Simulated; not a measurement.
# Pt/1 ML Fe on Pt(001), 2 substrate layers: parallel and opposed starts, part 2 of 2

A self-consistent run ends on one state, which hangs on the start. Several orders of Pt/1 ML Fe on Pt(001), 2 substrate layers are therefore started and their energies compared.

Plane-wave spin-polarised DFT; first run at PBEsol; each input names its own settings.

So far, largest site moment (μB): step 2 (order 1, typed as ferro +) 3.02.

## Step 3: Run 2 (antiferro q=(1/2,1/2,0) +−)

Level of this step: PBEsol; plane-wave spin-polarised DFT, collinear, PAW, self-consistent single point; PAW set soft_1.

Wavevectors q are in fractions of the reciprocal vectors of the first cell as typed.

Now an order with opposed moments, at the same cutoff and smearing.

This order needs a doubled cell of 8 atoms.

Contents of input.yaml:

```yaml
crystal:
  lattice:
    - [5.546262, 0.0, 0.0]
    - [2.773131, 2.773131, 0.0]
    - [0.0, 0.0, 19.515717]
  atoms:
    - { symbol: Pt, position: [0.0, 0.0, 0.358685] }
    - { symbol: Pt, position: [0.5, 0.0, 0.358685] }
    - { symbol: Pt, position: [0.0, 0.5, 0.459163] }
    - { symbol: Pt, position: [0.5, 0.5, 0.459163] }
    - { symbol: Fe, position: [0.0, 0.0, 0.550239], spin: 2.8 }
    - { symbol: Fe, position: [0.5, 0.0, 0.550239], spin: -2.8 }
    - { symbol: Pt, position: [0.0, 0.5, 0.641315] }
    - { symbol: Pt, position: [0.5, 0.5, 0.641315] }
magnetization:
  spin_polarized: true
kpoints:
  mp_grid: { grid: [6, 12, 1] }
hamiltonian:
  xc: pbesol
  pseudopotentials: { kind: paw, paw: { folder: soft_1 }, xc_functional: pbe }
scf:
  occupations: { method: fermi_dirac, width: 0.15 }
  lower_state_search: "off"
checkpoint:
  write: ground.run
  compress: false
  write_wavefunctions: false
  write_every: 100000
```

Run with:

```sh
$ dft run input.yaml --threads 4 --pin off --max-ram 8192MiB --backend cpu --events-out ev --progress --plain --runs-dir out
```

Numbers of over 12 decimals in the logs are rounded to 6 here.

Log:

```text
[...]
Crystal: 8 atoms, lattice volume = 300.162 Å³
Basis set: ecut = 420 eV, 5913 PW (Γ)
Bands: 90, of which v1, the nominal top of the filled ones, is band 70 counted from 1 (69 counted from 0)
Symmetry: 8 space group operations
[...]
k-points: 16 of 72
[...]
Starting moments: Σ|m| = 5.6 μB on 2 of 8 sites
Starting magnetic order: antiferromagnet; a translation exchanges its spin sublattices: spin-degenerate at every k-point
[...]
SCF iter   1: F=—  HF=-83217.834983 eV  |F-HF|=—  |Δ(HF+E_count)|=         —  Δρ=1.11e-1 (↑1.11e-1 ↓1.11e-1)  dr2=3.47e2  dr2_m=9.67e0  M=0.000 μB ∫|m|=2.003 μB  β_m=0.30  ethr=3.10e-3  ⟨swp⟩=7.7  Hψ=6316  notcnv=0  defer=50
[...]
SCF iter  17: F=-83207.296612 eV  HF=-83207.296612 eV  |F-HF|=1.03e-8  |Δ(HF+E_count)|=   1.08e-6  Δρ=9.54e-7 (↑9.20e-7 ↓9.54e-7)  dr2=1.30e-8  dr2_m=1.04e-9  M=0.000 μB ∫|m|=6.650 μB  ethr=7.14e-11  ⟨swp⟩=2.9  Hψ=2963  notcnv=0
SCF 1 converged in 17 iterations: F = -83207.296612 eV  dr2 = 1.30e-8
[...]
SCF converged after 17 iterations
Magnetization: 0.0000 μB (70.0000 up, 70.0000 down)
Absolute magnetization: 6.6738 μB (∫|ρ↑−ρ↓|, with the PAW one-centre terms)
[...]
Per-site moments (μB) at R_I (Å): [(-0.056260, 1.1439165375), (0.056260, 1.1439165375), (7.8649171402683e-17, 1.091710), (-1.5001149537678834e-17, 1.091710), (3.014549, 1.091710), (-3.014549, 1.091710), (-5.831736476806642e-17, 1.091710), (1.1326857428162995e-16, 1.091710)]
Free energy (F): -83207.296612 eV
[...]
Internal energy: -83206.625745 eV  (E = F + TS)
E sigma→0 (E₀):  -83206.961178 eV
Entropy (-TS):   -0.670867 eV (-83.858 meV/atom)
Fermi energy:    4.987010 eV
[...]
```

It took 15 s on 4 threads of Arm Neoverse V2, shared host; peak memory 1.1 GiB.

Site moment by atom:

```csv
atom,site moment (μB)
Pt1,-0.06
Pt2,0.06
Pt3,0.00
Pt4,0.00
Fe5,3.01
Fe6,-3.01
Pt7,0.00
Pt8,0.00
```

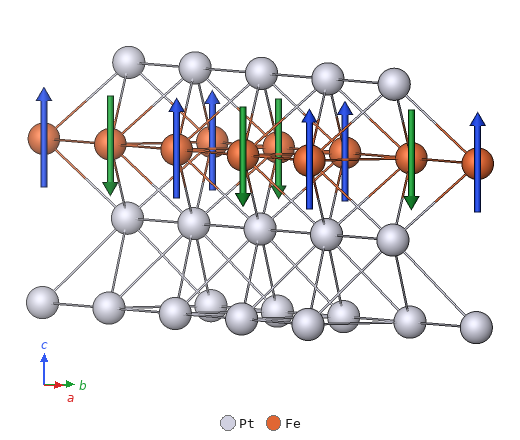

Site moment as arrows, the longest 3.01 μB. Up and down stand for the sign. Arrows give size and sign along the axis of quantisation, drawn up and down the page. The two directions have two colours. 2×1×1 cells are drawn. Some periodic images of atoms are drawn too.

The run ends antiferromagnetic, with moments up to 3.01 μB, 15.6 meV an atom above the first run in free energy.

## Step 4: Run 3 (antiferro q=(0,1/2,0) +−)

The density is converged from the given moments; the state reached depends on that start.

The cell is doubled to 8 atoms to hold this order.

This run holds the same structure in another cell (a 5.546 → 2.773 Å, b 3.922 → 5.546 Å, γ 45.0 → 90.0°).

input.yaml, the sections that differ from step 3:

```yaml
crystal:
  lattice:
    - [2.773131, 0.0, 0.0]
    - [0.0, 5.546262, 0.0]
    - [0.0, 0.0, 19.515717]
  atoms:
    - { symbol: Pt, position: [0.0, 0.0, 0.358685] }
    - { symbol: Pt, position: [0.0, 0.5, 0.358685] }
    - { symbol: Pt, position: [0.5, 0.25, 0.459163] }
    - { symbol: Pt, position: [0.5, 0.75, 0.459163] }
    - { symbol: Fe, position: [0.0, 0.0, 0.550239], spin: 2.8 }
    - { symbol: Fe, position: [0.0, 0.5, 0.550239], spin: -2.8 }
    - { symbol: Pt, position: [0.5, 0.25, 0.641315] }
    - { symbol: Pt, position: [0.5, 0.75, 0.641315] }
kpoints:
  mp_grid: { grid: [12, 6, 1] }
# magnetization, hamiltonian, scf, checkpoint: as in step 3
```

Log:

```text
[...]
Crystal: 8 atoms, lattice volume = 300.162 Å³
Basis set: ecut = 420 eV, 5903 PW (Γ)
Bands: 90, of which v1, the nominal top of the filled ones, is band 70 counted from 1 (69 counted from 0)
Symmetry: 4 space group operations
[...]
k-points: 28 of 72
[...]
Starting moments: Σ|m| = 5.6 μB on 2 of 8 sites
[...]
Free energy (F): -83207.279068 eV
[...]
Internal energy: -83206.579136 eV  (E = F + TS)
E sigma→0 (E₀):  -83206.929102 eV
Entropy (-TS):   -0.699932 eV (-87.492 meV/atom)
Fermi energy:    4.951228 eV
[...]
[key lines of the parts left out:]
SCF converged after 17 iterations
Magnetization: 0.0000 μB (70.0000 up, 70.0000 down)
```

Run time: 24 s. Hardware: 4 threads; peak memory 1.3 GiB; 93 s of CPU time.

Site moment by atom:

```csv
atom,site moment (μB)
Pt1,0.05
Pt2,-0.05
Pt3,0.00
Pt4,0.00
Fe5,3.01
Fe6,-3.01
Pt7,0.00
Pt8,0.00
```

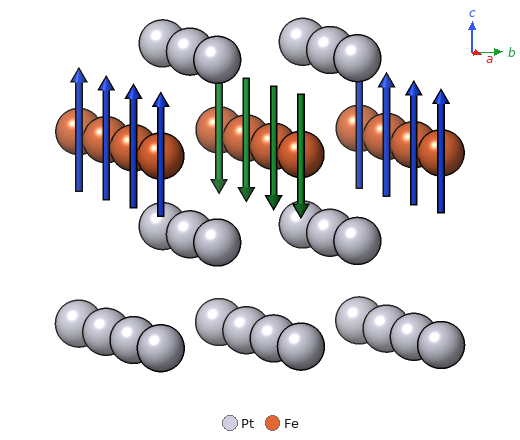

Site moment as arrows, the longest 3.01 μB. Up and down stand for the sign. Arrows give size and sign along the axis of quantisation, drawn up and down the page. The two directions have two colours. 3×1×1 cells are drawn. Some periodic images of atoms are drawn too.

The run ends antiferromagnetic, with moments up to 3.01 μB, 17.7 meV an atom above the first run in free energy.

## Step 5: The states side by side

Lowest of the starts tried; no proof of the ground state. Ranking, by row:

```csv
typed order,final state,order kept,energy over the lowest (meV an atom),energy (meV a magnetic atom),largest moment (μB),net moment (μB a cell),atoms
ferro +,ferromagnetic,yes,0,0,3.023,3.653,4
"antiferro q=(1/2,1/2,0) +-",antiferromagnetic,yes,15.55,62.22,3.015,0,8
"antiferro q=(0,1/2,0) +-",antiferromagnetic,yes,17.75,70.99,3.011,0,8
```

## Step 6: Check by the couplings

Couplings from a run on the lowest state (constrained moments), the nearest shells, then any above a tenth of the largest J:

```csv
pair,distance (Å),mean J (meV),range within the shell (meV)
Fe–Fe,2.77,9.47,0
Fe–Fe,3.92,5.97,0
Fe–Fe,5.55,-2.63,0
Fe–Fe,6.20,-0.483,0
Fe–Fe,7.84,-0.130,0
```

With E = −Σ J e·e over ordered pairs, summed pair by pair out to 8.32 Å, the orders cost (meV a magnetic atom):

```csv
typed order,self-consistent,from the couplings
ferro +,0.0,0.0
"antiferro q=(1/2,1/2,0) +-",62.2,69.4
"antiferro q=(0,1/2,0) +-",71.0,82.4
```

## Step 7: Summary of results

| Quantity | Value |
| --- | --- |
| lowest state found | ferromagnetic (typed ferro +) |
| largest site moment in that state | 3.02 μB |
| net moment a cell in that state | 3.65 μB |
| next state | antiferromagnetic, 62.2 meV a magnetic atom higher |

**Reading.** Of the runs that finished, the ferromagnetic state from the start «ferro +» lies lowest, with moments up to 3.02 μB, 62 meV a magnetic atom below the next, an antiferromagnetic state. The moments on Fe change by no more than 1 % between the orders, so they keep their size. The couplings rank the orders as the self-consistent runs do; the largest miss is 11.4 meV, on an order at 71.0 meV.

Caveats: Only free energies at a smearing of 0.15 eV are compared; with states at the Fermi level the differences shift at zero width. Only 3 distinct end states were reached, which is no proof of the ground state: further patterns and wavevectors are not in the ranking. The self-consistent state leaves out spin–orbit coupling, though moments sit on 4d or 5d atoms. The program's own search for lower states was off in the run that this rests on.

[Logs and program files are shortened in this print: banners, set-up blocks, solver, clock and traceback lines can be left out without a mark of their own.]

[Logs are printed without paths, hosts, clocks, repeated set-up lines and the standing remarks that a program may print on its own settings, such as how far it seeks lower states.]

[Hosts, paths, dates, database ids (printed as entryN), source tags and the programs' standing remarks are cut or masked in the printed files.]

[Where a cell is said to come from a database of computed structures, the database is the Materials Project.]
